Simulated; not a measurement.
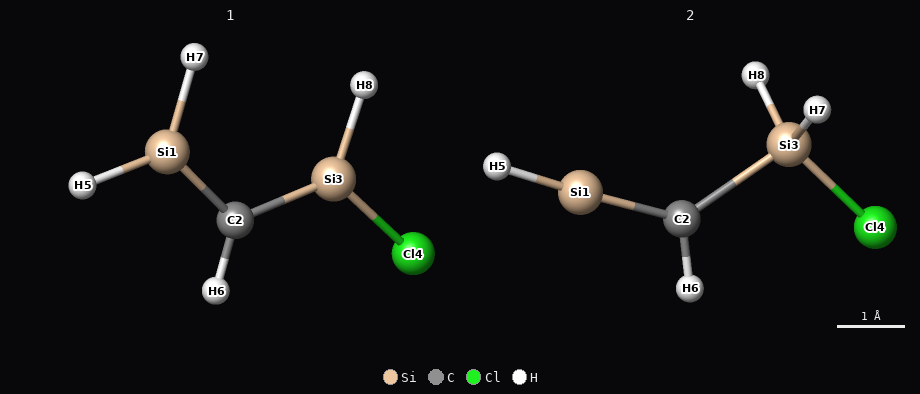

Two geometries of CH4ClSi2 (charge +1), drawn at one scale. One is the start of a relaxation, the other its converged end. Style: ball-and-stick. Shown at a tilt.

These are results of an electronic-structure code, RKS LDA/def2-SVP, not measurements. (no spin polarisation; force threshold 0.02 eV/Å; at most 50 steps)

Q: Which one is relaxed?

A: Structure 1 is the relaxed one. The run was meant to prepare an end point of a later path (hydrogen shift) calculation, from a guessed geometry; whether the relaxed structure still is that end point isn't judged here. After 37 accepted moves (39 points after the start) the energy has fallen by 2.261 eV. The largest force component goes from 2.6 to 0.018 eV/Å. The line search rejected the trial steps at points 16, 25 of the run, counted from 0. The forces were under the threshold at step 6 (counted from 0), but the run went on from there. H7 moves most after the best rigid fit: 2.57 Å. By element the largest moves are H 2.57 Å, Si 0.94 Å, Cl 0.81 Å, C 0.23 Å. Near-neighbour distances that change, for instance: Si1–H7 3.755 → 1.496 Å, Si3–H7 1.458 → 3.380 Å, Si1–Si3 3.404 → 3.039 Å, C2–Si3 1.995 → 1.748 Å. New bonds form, among them: Si1–H7 (3.76 → 1.50 Å). Bonds break, among them: Si3–H7 (1.46 → 3.38 Å). Bond angles that change, for instance: C2–Si1–H5 177.6° → 121.7°, C2–Si3–H8 104.3° → 122.4°, C2–Si3–Cl4 105.3° → 122.7°. The run took 29 s on 2 threads of Intel(R) Xeon(R) Platinum 8488C (Sapphire Rapids), on a shared host, peak memory 0.14 GiB.
